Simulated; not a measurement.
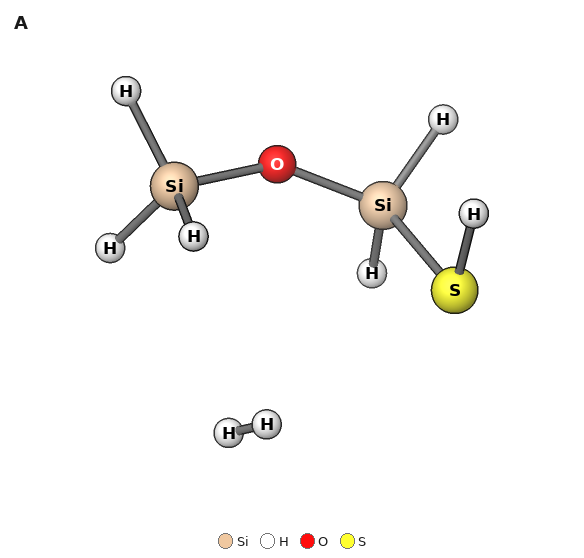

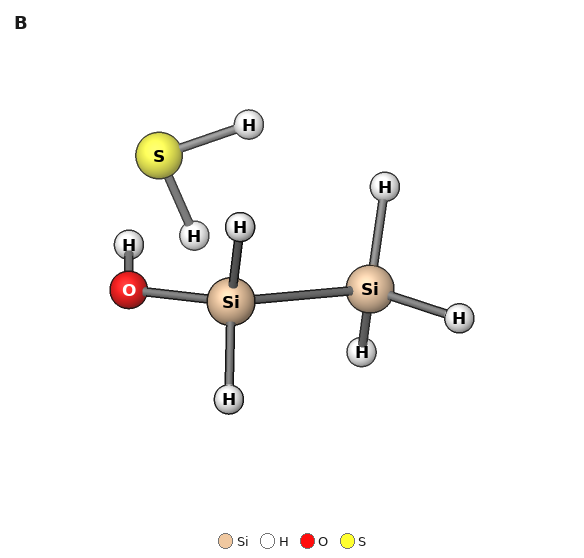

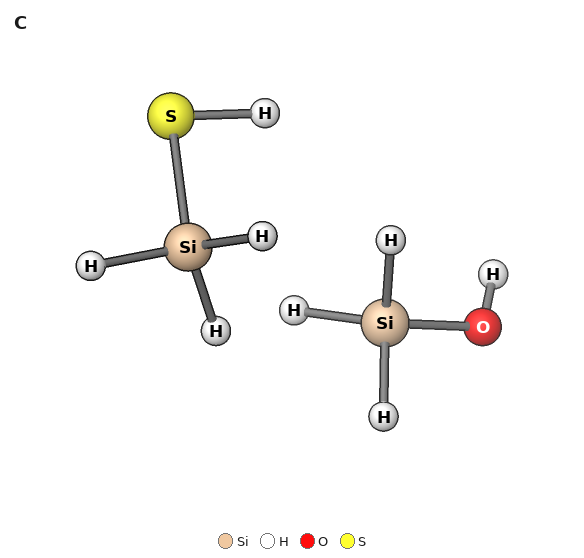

3 stationary structures of one formula. Geometries: PBE0-D4/def2-TZVP. Electronic energies: PBE0-D4/def2-TZVP, without zero-point energy. Each is one conformer, not always the lowest.

Rank them by energy, lowest first.

Answer. A is lowest; C lies 21.6 kcal/mol above it (a minimum), B lies 31.0 kcal/mol above it.

Run times: 3 timed runs behind this (inputs of 12 atoms) needed 99 s to 2.3 min of wall time each, on 4 threads of Arm Neoverse V2. The hosts were shared with other jobs. The program was a development build.
